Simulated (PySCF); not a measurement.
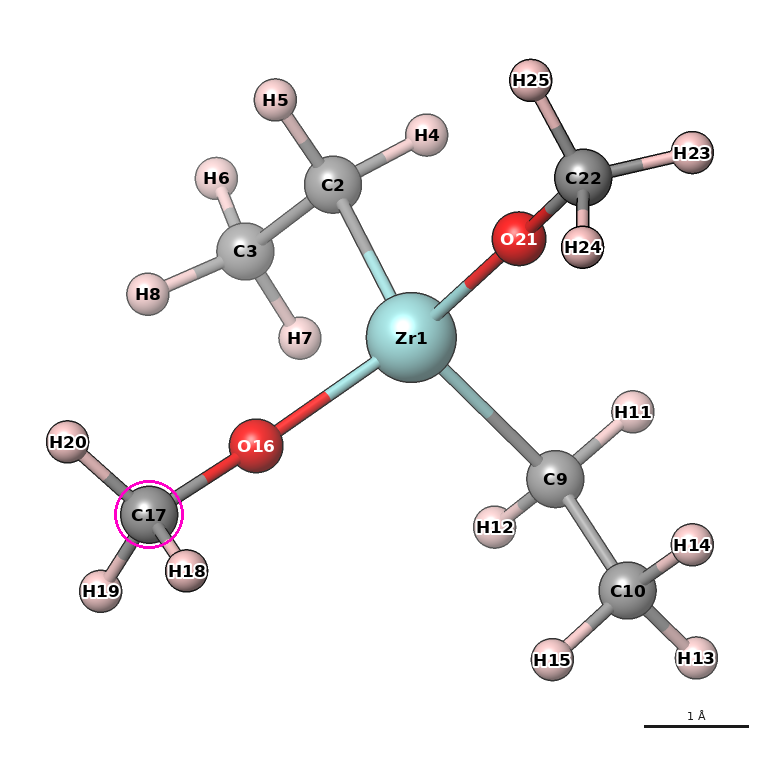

Orthographic view. Depth is shown by fading: the farther an atom, the more it takes the colour of the background. The species is neutral and a spin singlet. The computed structure is the end point of a PBE0-D3(BJ)/def2-SVP optimisation. No frequency run is at hand to confirm it as a minimum.

**Name the neighbours of the circled atom.**

The circled atom is C17; it is bonded to O16, H18, H19, H20.

**Which two atoms are farthest apart in space?**

H6 and H24, 7.59 Å.

**What is the shortest path along bonds from the circled atom to H23?**

C17–O16–Zr1–O21–C22–H23, 5 bonds; through space the two are 6.36 Å apart.

**Of C10 and H14, which is nearer the viewer?**

H14; the bond to C10 points away from the viewer, so it looks shorter than its 1.10 Å.

Run time: the PBE0-D3(BJ)/def2-SVP geometry optimisation behind this (25 atoms in its input) took 55 min of wall time on one thread of AMD EPYC, with a peak memory of 1.4 GiB. The host was shared with other jobs, which can slow a run.
